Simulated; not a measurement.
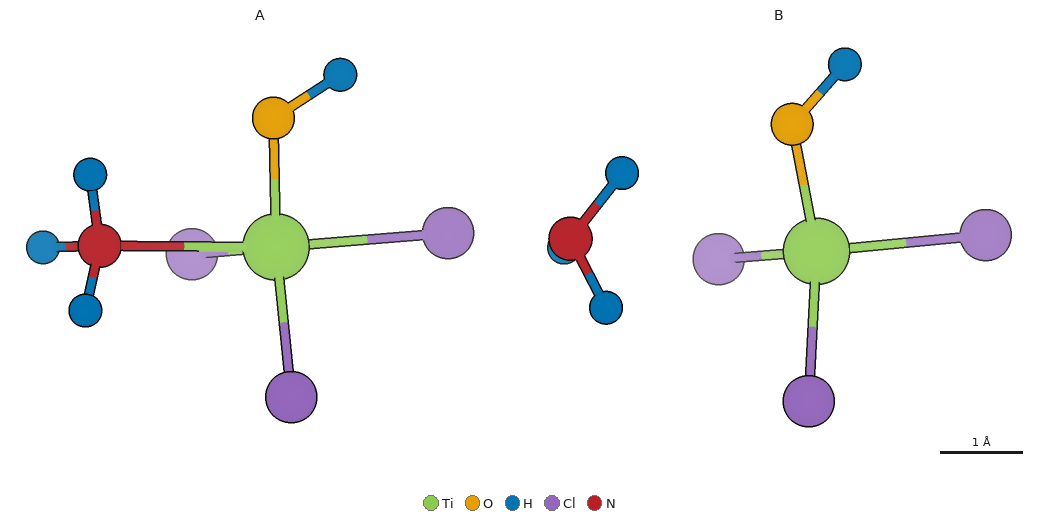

Two geometries of TiNH$_{4}$OCl$_{3}$, drawn at one scale. One is the start of a relaxation, the other its converged end. The picture is a ball-and-stick view, seen at a tilt.

Computed with an electronic-structure code, RKS PBE-D4/def2-SVP. Settings: no spin polarisation; force threshold 0.03 eV/Å; at most 50 steps.

Which one is relaxed?

Structure A is the relaxed one. The run was meant to prepare an end point of a later path (reaction) calculation, from a guessed geometry; whether the relaxed structure still is that end point isn't judged here. Over 12 geometry steps the energy falls by 71.7 kJ/mol. Largest force component: 1.7 eV/Å at the start, 0.011 eV/Å at the end. The N atom moves most after the best rigid fit: 0.66 Å. Largest moves by element: N 0.66 Å, Ti 0.29 Å, Cl 0.24 Å, H 0.22 Å, O 0.08 Å. Some distances before and after: N–Ti 3.253 → 2.313 Å, H–Ti 3.109 → 2.860 Å, H–Ti 2.925 → 2.795 Å, O–Ti 1.865 → 1.803 Å. New bonds form, among them: N–Ti (3.25 → 2.31 Å). Among the angles between lasting bonds that change: O–Ti–Cl 103.5° → 95.8°, Cl–Ti–Cl 106.3° → 99.2°, Cl–Ti–Cl 113.5° → 120.3°. Cost: 29 s on 4 threads of Arm Neoverse V2 (shared host), peak memory 0.23 GiB.

Limits of the set-up: the start holds two separate molecules, 2.2 Å apart at their closest, whose relative position is a soft coordinate.
